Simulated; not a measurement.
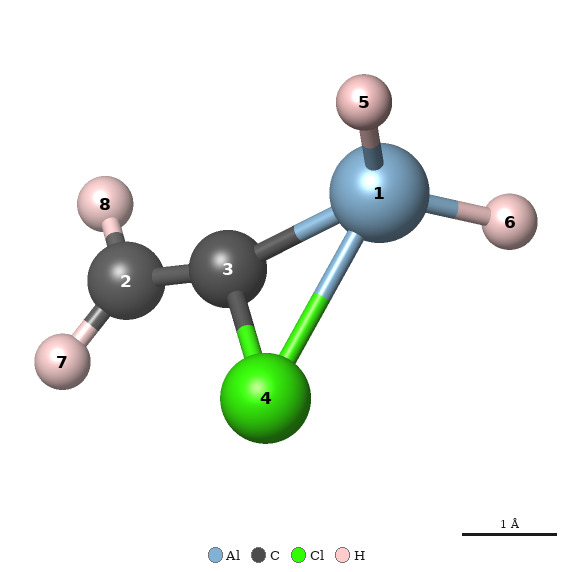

The view is orthographic, and the bar gives the scale. Computed geometry: PBE-D4/def2-SVP optimisation. No frequency run is at hand to confirm it as a minimum.

Reconstruct the coordinates (Å) as seen: x to the right, y up, z towards the viewer, origin at the mean of the atomic positions.

```xyz
8
C2H4AlCl
Al   1.33   0.65   0.62
C   -1.37  -0.29  -0.89
C   -0.29  -0.16  -0.12
Cl   0.11  -1.54   1.08
H    1.16   1.62   1.88
H    2.71   0.34  -0.10
H   -2.06  -1.15  -0.87
H   -1.60   0.53  -1.60
```

Timing: the calculation behind this (8 atoms in its input) took 46 s of wall time on 2 threads of Arm Neoverse V1. The host was shared, so the time is rough. The program was a development build.
